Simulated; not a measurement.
## Geometry relaxation, with input and output: C$_{4}$H$_{6}$O

The run: geometry relaxation of C$_{4}$H$_{6}$O, SMILES C=CC(C)=O. Method and program: RKS PBE0-D4/def2-TZVPP.

Figures and captions count atoms from 1; the log counts them from 0 in places.

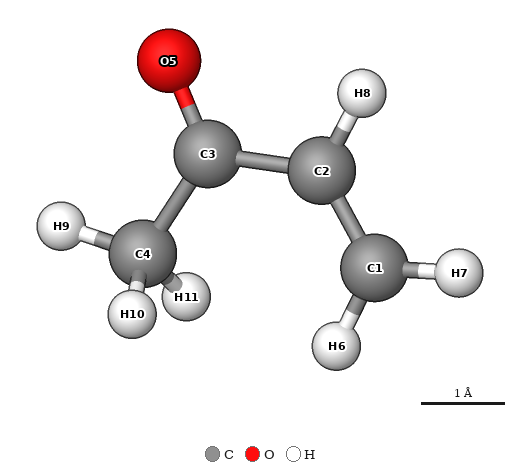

**Figure 1.** The input geometry (ball-and-stick view, seen at a tilt; atoms are numbered from 1 in the order of the input). Bond lengths as drawn: C–C 1.35 to 1.52 Å, C–H 1.10 to 1.11 Å and C–O 1.23 Å.

**The input**
```yaml
crystal:
  periodic: [false, false, false]
  atoms:
    - { symbol: C, position_ang: [1.4779799, -1.25448042, -0.5367363] }
    - { symbol: C, position_ang: [1.07680718, -0.03198256, -0.13460041] }
    - { symbol: C, position_ang: [-0.33091585, 0.3771754, 0.15001494] }
    - { symbol: C, position_ang: [-1.44080088, -0.64937907, -0.01729612] }
    - { symbol: O, position_ang: [-0.56612496, 1.52652372, 0.5075106] }
    - { symbol: H, position_ang: [0.7695863, -2.08338075, -0.6957877] }
    - { symbol: H, position_ang: [2.54070444, -1.4746932, -0.72493409] }
    - { symbol: H, position_ang: [1.80666183, 0.78171752, 0.0146187] }
    - { symbol: H, position_ang: [-2.40597744, -0.17500081, 0.23468448] }
    - { symbol: H, position_ang: [-1.27638252, -1.52479708, 0.64401759] }
    - { symbol: H, position_ang: [-1.47782801, -1.02904277, -1.05905167] }
basis:
  gaussian: { orbitals: def2-TZVPP }
hamiltonian:
  xc: pbe0
  dispersion: d4
relax:
  f_tol: 0.002
  max_steps: 150
```

Machine: 4 threads of Intel Xeon @ 2.50GHz (Skylake/Cascade Lake), 189 GiB of memory available, shared host.

Launched with:
```bash
dft run input.yaml --threads 4 --pin off --max-ram 10240MiB --backend cpu --events-out ev --progress --plain --runs-dir out
```

**Output**
```
The last accepted step is kept in [file] (removed where the run ends without a failure and the disk answers)
Engine: dft, x86_64-unknown-linux-gnu
Functional definition: PBE0
  parameter a = 0.25
  parameter kappa = 0.804
  parameter beta = 0.06672455060314922
  exchange = (1 - a)*pbe_x(kappa = kappa, mu = beta*pi^2/3) + a*exact_x
  correlation = pbe_c(beta = beta)
1225 factors; their error is unknown
mean field evaluation 1: about -6279.3155 eV, gradient 6.1e1 eV
mean field evaluation 2: about -6276.9227 eV, gradient 7.1e1 eV
mean field evaluation 4: about -6287.1282 eV, gradient 3.5e0 eV
mean field evaluation 8: about -6287.1549 eV, gradient 7.3e-2 eV
mean field evaluation 16: about -6287.1554 eV, gradient 2.3e-4 eV
mean field -6287.15541070 eV, -231.0486997563 hartree, gradient 2.2e-5 eV, S^2 0.000000; 0 other end points of the search recorded, 0 dependent functions left out
the calculation of the forces begins
reference -6287.15543989 eV, -231.0487008291 hartree; 19, 19 occupied and 220, 220 virtual orbitals, 1225 factors
relax step   1: F+E_penalty+E_count = -6287.31793260 eV  Δ(F+E_penalty+E_count) = +0.000e0 eV  max|allowed force component| = 1.292e0 eV/Å  Δτ_max = 0.0000 Å  (31 SCF iters, accepted)
these checks for a lower state are left out or cut short: starts, cluster_reference, orbital_swaps, neighbouring_geometries, increment
1225 factors; their error is unknown
mean field -6287.21433886 eV, -231.0508653263 hartree, gradient 1.5e-5 eV, S^2 0.000000; 0 other end points of the search recorded, 0 dependent functions left out
the calculation of the forces begins
reference -6287.21436782 eV, -231.0508663906 hartree; 19, 19 occupied and 220, 220 virtual orbitals, 1225 factors
relax step   2: F+E_penalty+E_count = -6287.37797139 eV  Δ(F+E_penalty+E_count) = -6.004e-2 eV  max|allowed force component| = 1.841e-1 eV/Å  Δτ_max = 0.0337 Å  (33 SCF iters, accepted)
these checks for a lower state are left out or cut short: starts, cluster_reference, orbital_swaps, neighbouring_geometries, increment
1225 factors; their error is unknown
mean field evaluation 32: about -6287.2164 eV, gradient 1.5e-5 eV
mean field -6287.21640199 eV, -231.0509411447 hartree, gradient 1.5e-5 eV, S^2 0.000000; 0 other end points of the search recorded, 0 dependent functions left out
the calculation of the forces begins
reference -6287.21643085 eV, -231.0509422055 hartree; 19, 19 occupied and 220, 220 virtual orbitals, 1225 factors
relax step   3: F+E_penalty+E_count = -6287.38040371 eV  Δ(F+E_penalty+E_count) = -2.432e-3 eV  max|allowed force component| = 2.066e-1 eV/Å  Δτ_max = 0.0165 Å  (32 SCF iters, accepted)
these checks for a lower state are left out or cut short: starts, cluster_reference, orbital_swaps, neighbouring_geometries, increment
1225 factors; their error is unknown
mean field -6287.21773788 eV, -231.0509902380 hartree, gradient 1.5e-5 eV, S^2 0.000000; 0 other end points of the search recorded, 0 dependent functions left out
the calculation of the forces begins
reference -6287.21776675 eV, -231.0509912987 hartree; 19, 19 occupied and 220, 220 virtual orbitals, 1225 factors
relax step   4: F+E_penalty+E_count = -6287.38174795 eV  Δ(F+E_penalty+E_count) = -1.344e-3 eV  max|allowed force component| = 9.298e-3 eV/Å  Δτ_max = 0.0099 Å  (32 SCF iters, accepted)
these checks for a lower state are left out or cut short: starts, cluster_reference, orbital_swaps, neighbouring_geometries, increment
1225 factors; their error is unknown
mean field -6287.21775232 eV, -231.0509907686 hartree, gradient 1.5e-5 eV, S^2 0.000000; 0 other end points of the search recorded, 0 dependent functions left out
the calculation of the forces begins
reference -6287.21778119 eV, -231.0509918293 hartree; 19, 19 occupied and 220, 220 virtual orbitals, 1225 factors
relax step   5: F+E_penalty+E_count = -6287.38175587 eV  Δ(F+E_penalty+E_count) = -7.917e-6 eV  max|allowed force component| = 4.624e-3 eV/Å  Δτ_max = 0.0009 Å  (33 SCF iters, accepted)
these checks for a lower state are left out or cut short: starts, cluster_reference, orbital_swaps, neighbouring_geometries, increment
1225 factors; their error is unknown
mean field -6287.21775813 eV, -231.0509909820 hartree, gradient 1.5e-5 eV, S^2 0.000000; 0 other end points of the search recorded, 0 dependent functions left out
the calculation of the forces begins
reference -6287.21778699 eV, -231.0509920428 hartree; 19, 19 occupied and 220, 220 virtual orbitals, 1225 factors
relax step   6: F+E_penalty+E_count = -6287.38175909 eV  Δ(F+E_penalty+E_count) = -3.223e-6 eV  max|allowed force component| = 1.455e-3 eV/Å  Δτ_max = 0.0007 Å  (33 SCF iters, accepted)
1225 factors; their error is unknown
mean field evaluation 64: about -6286.6601 eV, gradient 1.8e1 eV
```

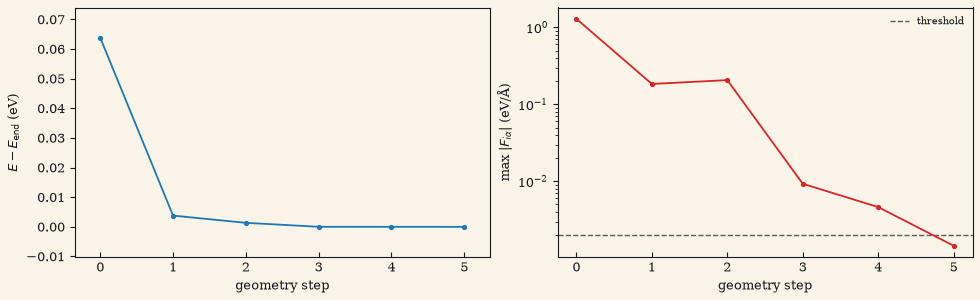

**Figure 2.** Progress of the relaxation, step by step (the first geometry is step 0 here and step 1 in the log).

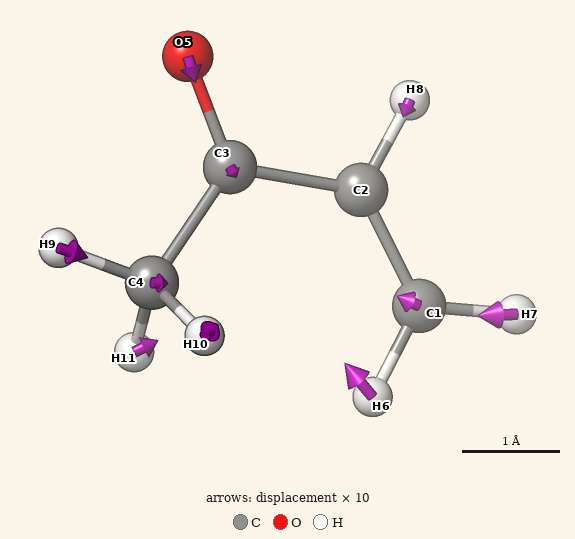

**Figure 3.** The starting structure with the displacements as pink arrows, magnified 10 times (ball-and-stick view, seen at a tilt). The two geometries are laid on each other by the best rigid fit. H6 moves most after the best rigid fit: 0.047 Å. Largest moves by element: H 0.047 Å, O 0.029 Å, C 0.027 Å. Among the contacts that change: C1–C2 1.348 → 1.328 Å, C1–H6 1.102 → 1.084 Å, C2–H8 1.103 → 1.085 Å, C4–H10 1.109 → 1.092 Å. After 5 geometry steps the energy has fallen by 0.064 eV. Largest force component: 1.3 eV/Å at the start, 0.0015 eV/Å at the end. (Atoms are counted from 1 in the order of the input.)

```
mean field -6287.21775813 eV, -231.0509909820 hartree, gradient 1.5e-5 eV, S^2 0.000000; 1 other end points of the search recorded, 0 dependent functions left out
the calculation of the forces begins
reference -6287.21778699 eV, -231.0509920428 hartree; 19, 19 occupied and 220, 220 virtual orbitals, 1225 factors
Total energy: -6287.38178796 eV, -231.0570189670 hartree
Atom 0 at     1.454894    -1.241176    -0.530546 Å, force     0.000932    -0.000870    -0.000128 eV/Å
Atom 1 at     1.073743    -0.031727    -0.134772 Å, force    -0.001158    -0.000056    -0.000034 eV/Å
Atom 2 at    -0.325366     0.365611     0.144971 Å, force     0.001455    -0.000775     0.000045 eV/Å
Atom 3 at    -1.422094    -0.652528    -0.020852 Å, force     0.000316    -0.000339    -0.000941 eV/Å
Atom 4 at    -0.563469     1.498247     0.501113 Å, force    -0.000813    -0.000001     0.000055 eV/Å
Atom 5 at     0.744773    -2.045966    -0.680505 Å, force    -0.000535     0.000632     0.000125 eV/Å
Atom 6 at     2.496585    -1.470176    -0.719539 Å, force    -0.000078    -0.000355    -0.000067 eV/Å
Atom 7 at     1.795213     0.765397     0.011657 Å, force     0.000154     0.000934     0.000061 eV/Å
Atom 8 at    -2.374089    -0.188901     0.225717 Å, force    -0.000282     0.000133     0.000173 eV/Å
Atom 9 at    -1.254216    -1.511532     0.632562 Å, force    -0.000071     0.000256     0.000145 eV/Å
Atom 10 at    -1.452265    -1.024589    -1.047365 Å, force     0.000081     0.000440     0.000568 eV/Å
Dipole moment:     0.158961    -0.628872    -0.200913 e Å
```

**Trajectory as extended XYZ (Å, eV, eV/Å), 6 frames, from step=1 to step=6**
```
11
Properties=species:S:1:pos:R:3:forces:R:3 step=1 energy=-6287.31793
C     1.4780   -1.2545   -0.5367   -0.2116   0.4272   0.1462
C     1.0768   -0.0320   -0.1346    0.3850  -0.3263  -0.1358
C    -0.3309    0.3772    0.1500   -0.1632   0.6132   0.1666
C    -1.4408   -0.6494   -0.0173   -0.1528  -0.0318   0.0167
O    -0.5661    1.5265    0.5075    0.2646  -1.2922  -0.3931
H     0.7696   -2.0834   -0.6958    0.3613   0.4830   0.1041
H     2.5407   -1.4747   -0.7249   -0.5992   0.1561   0.1121
H     1.8067    0.7817    0.0146   -0.3773  -0.4610  -0.0843
H    -2.4060   -0.1750    0.2347    0.4936  -0.2436  -0.1287
H    -1.2764   -1.5248    0.6440   -0.0500   0.4563  -0.3116
H    -1.4778   -1.0290   -1.0591    0.0497   0.2192   0.5079
11
Properties=species:S:1:pos:R:3:forces:R:3 step=2 energy=-6287.37797
C     1.4610   -1.2438   -0.5321   -0.0237   0.0312   0.0210
C     1.0745   -0.0328   -0.1348    0.0935  -0.0357  -0.0390
C    -0.3270    0.3683    0.1421   -0.0336   0.0474   0.0858
C    -1.4294   -0.6512   -0.0200   -0.0108  -0.0156  -0.0238
O    -0.5617    1.5031    0.5006    0.0262  -0.1841  -0.0771
H     0.7533   -2.0572   -0.6822    0.1005   0.1375   0.0143
H     2.5089   -1.4671   -0.7209   -0.1590   0.0265   0.0341
H     1.8000    0.7669    0.0151   -0.1230  -0.1183  -0.0307
H    -2.3848   -0.1858    0.2313    0.1506  -0.0636  -0.0376
H    -1.2582   -1.5145    0.6348   -0.0219   0.1261  -0.0943
H    -1.4628   -1.0234   -1.0513    0.0013   0.0486   0.1470
11
Properties=species:S:1:pos:R:3:forces:R:3 step=3 energy=-6287.38040
C     1.4549   -1.2419   -0.5289    0.0023   0.0001  -0.0333
C     1.0729   -0.0326   -0.1346    0.0018  -0.0038   0.0590
C    -0.3245    0.3630    0.1549   -0.0177   0.0196  -0.2066
C    -1.4225   -0.6528   -0.0192    0.0225  -0.0036   0.0610
O    -0.5628    1.4987    0.4996   -0.0057   0.0121   0.0711
H     0.7457   -2.0452   -0.6882   -0.0058  -0.0180   0.0381
H     2.4971   -1.4688   -0.7157    0.0090  -0.0032  -0.0224
H     1.7939    0.7659    0.0036    0.0088   0.0054   0.0295
H    -2.3746   -0.1877    0.2222   -0.0137   0.0039   0.0052
H    -1.2592   -1.5120    0.6346   -0.0102  -0.0185   0.0043
H    -1.4472   -1.0240   -1.0459    0.0088   0.0059  -0.0059
11
Properties=species:S:1:pos:R:3:forces:R:3 step=4 energy=-6287.38175
C     1.4545   -1.2414   -0.5306    0.0071   0.0021   0.0003
C     1.0733   -0.0320   -0.1346    0.0059  -0.0005  -0.0016
C    -0.3255    0.3656    0.1454    0.0023   0.0089   0.0016
C    -1.4219   -0.6522   -0.0206   -0.0093  -0.0047   0.0000
O    -0.5633    1.4985    0.5011   -0.0008  -0.0013   0.0008
H     0.7452   -2.0468   -0.6807   -0.0049   0.0013   0.0014
H     2.4963   -1.4699   -0.7198   -0.0002   0.0001  -0.0003
H     1.7949    0.7653    0.0113   -0.0020  -0.0028   0.0004
H    -2.3745   -0.1894    0.2252    0.0027   0.0026   0.0003
H    -1.2543   -1.5112    0.6328    0.0012  -0.0019   0.0002
H    -1.4509   -1.0239   -1.0471   -0.0019  -0.0038  -0.0032
11
Properties=species:S:1:pos:R:3:forces:R:3 step=5 energy=-6287.38176
C     1.4547   -1.2413   -0.5306    0.0043  -0.0005  -0.0004
C     1.0735   -0.0319   -0.1347    0.0015  -0.0001  -0.0006
C    -0.3255    0.3656    0.1452    0.0024   0.0046   0.0016
C    -1.4220   -0.6524   -0.0207   -0.0044  -0.0031  -0.0015
O    -0.5633    1.4984    0.5011   -0.0010  -0.0022  -0.0002
H     0.7451   -2.0465   -0.6806   -0.0025   0.0018   0.0008
H     2.4965   -1.4699   -0.7197   -0.0006  -0.0002   0.0001
H     1.7951    0.7653    0.0115   -0.0009  -0.0005   0.0000
H    -2.3744   -0.1892    0.2255    0.0014   0.0014   0.0003
H    -1.2543   -1.5114    0.6327    0.0006  -0.0002  -0.0001
H    -1.4516   -1.0242   -1.0473   -0.0008  -0.0011   0.0000
11
Properties=species:S:1:pos:R:3:forces:R:3 step=6 energy=-6287.38176
C     1.4549   -1.2412   -0.5305    0.0009  -0.0009  -0.0001
C     1.0737   -0.0317   -0.1348   -0.0012  -0.0001   0.0000
C    -0.3254    0.3656    0.1450    0.0015  -0.0008   0.0000
C    -1.4221   -0.6525   -0.0209    0.0003  -0.0003  -0.0009
O    -0.5635    1.4982    0.5011   -0.0008   0.0000   0.0001
H     0.7448   -2.0460   -0.6805   -0.0005   0.0006   0.0001
H     2.4966   -1.4702   -0.7195   -0.0001  -0.0004  -0.0001
H     1.7952    0.7654    0.0117    0.0002   0.0009   0.0001
H    -2.3741   -0.1889    0.2257   -0.0003   0.0001   0.0002
H    -1.2542   -1.5115    0.6326   -0.0001   0.0003   0.0001
H    -1.4523   -1.0246   -1.0474    0.0001   0.0004   0.0006
```

**Summary**

| quantity | value |
| --- | --- |
| outcome | converged |
| total energy | −6287.3818 eV |
| mean-field energy | −6287.2178 eV |
| SCF solution under orbital rotations | stable |
| largest force (length of the vector) at the end | 0.002 eV/Å |
| wall time | 46 s (CPU time 2.7 min) |
| peak memory | 0.61 GiB |
